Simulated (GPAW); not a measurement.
# Deformation density of Ge

Ge, cubic, space group Fd3̄m (No. 227), a = 5.658 Å. Plotted is the PBE density from GPAW (a 700 eV cutoff and 8 × 8 × 8 k-points) minus the superposed densities of free spherical atoms, in a plane that holds the shortest Ge–Ge distance. Orange marks more electrons than in the free atoms, purple fewer; grey discs hide the 0.65 Å about each nucleus in or near the plane.

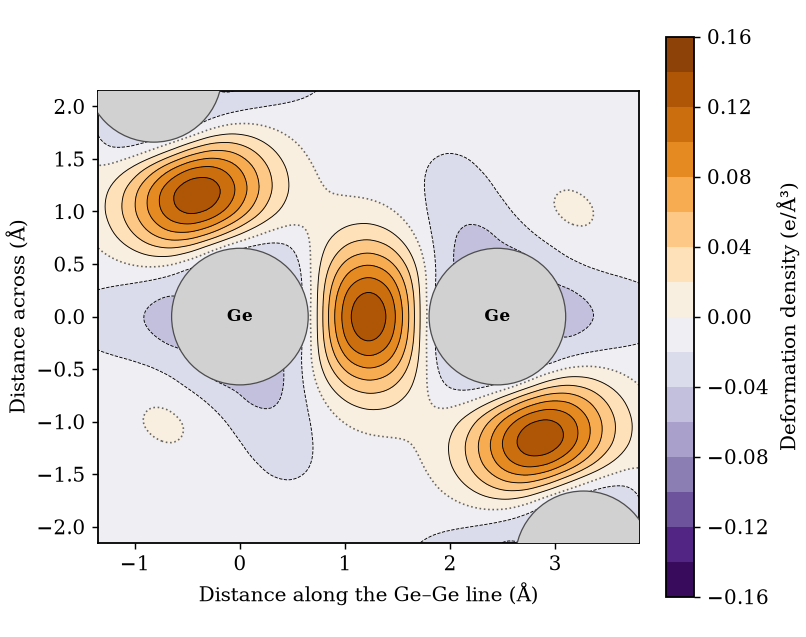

## Read from the plot

1. Does electron density gather or thin out halfway between the two atoms?
2. How far apart are the two atoms?
3. By how much does the density change from one colour step to the next?

## Answers

1. It gathers: the map stands at 0.143 e/Å³ there.
2. 2.45 Å, read along the horizontal axis.
3. By 0.02 e/Å³.

Such a ridge between two nuclei is what a covalent bond looks like: electrons are shared there. In the whole cell, more than half an ångström from the nuclei, the deformation density runs from −0.049 to 0.144 e/Å³.

Unless a measurement is named, the values are calculated.

Cost of the run (GPAW, SCF and density, PBE, Ge, 2 atoms, k-mesh 8×8×8, cutoff 700 eV): 4.3 s of wall time on 4 MPI ranks of Arm Neoverse V2, shared host.
